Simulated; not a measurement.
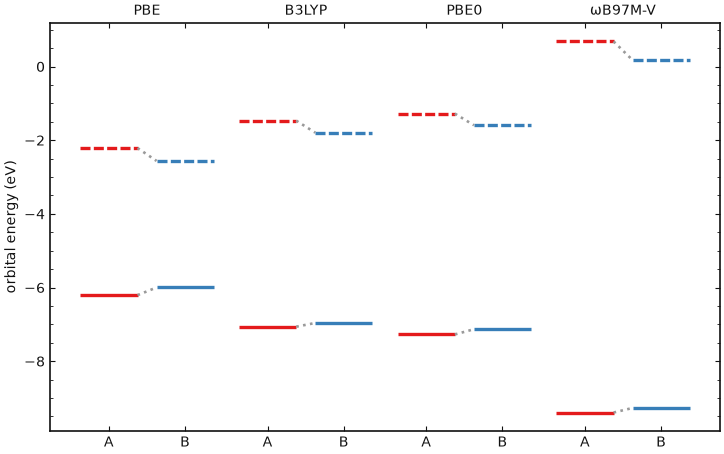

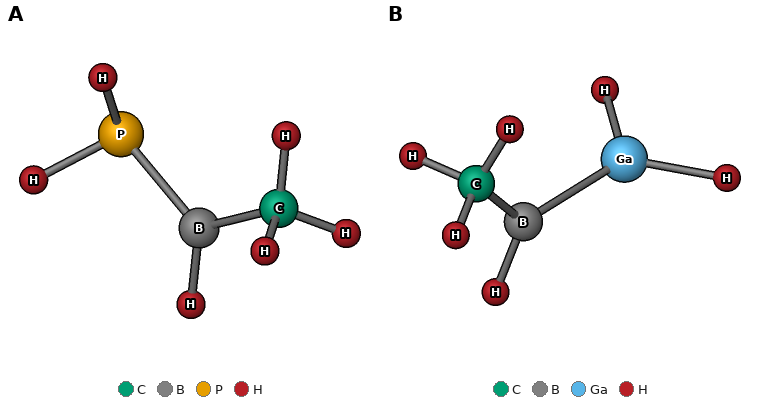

One change: A, CH₆BP (SMILES CBP), becomes B, CH₆BGa (SMILES C[BH][GaH2]). PH₂ on B is replaced by GaH₂. HOMO (solid) and LUMO (dashed) computed in def2-TZVPP at PBE0-D4/def2-TZVP geometries, both minima by their frequencies, gas phase. Empty levels above zero depend strongly on the basis.

Q: What does the change do to HOMO and LUMO?

A: PBE: the HOMO rises by 0.21 eV, the LUMO falls by 0.35 eV, and the separation goes from 3.99 to 3.44 eV. B3LYP: the HOMO rises by 0.10 eV, the LUMO falls by 0.33 eV, and the separation goes from 5.59 to 5.17 eV. PBE0: the HOMO rises by 0.14 eV, the LUMO falls by 0.32 eV, and the separation goes from 5.99 to 5.54 eV. ωB97M-V: the HOMO rises by 0.12 eV, the LUMO falls by 0.51 eV, and the separation goes from 10.07 to 9.44 eV.

Q: Do the functionals agree on the effect?

A: They agree on the direction for both levels; the HOMO shift lies between 0.10 and 0.21 eV and the LUMO shift between −0.51 and −0.32 eV, while the separations themselves differ by up to 6.1 eV between functionals.
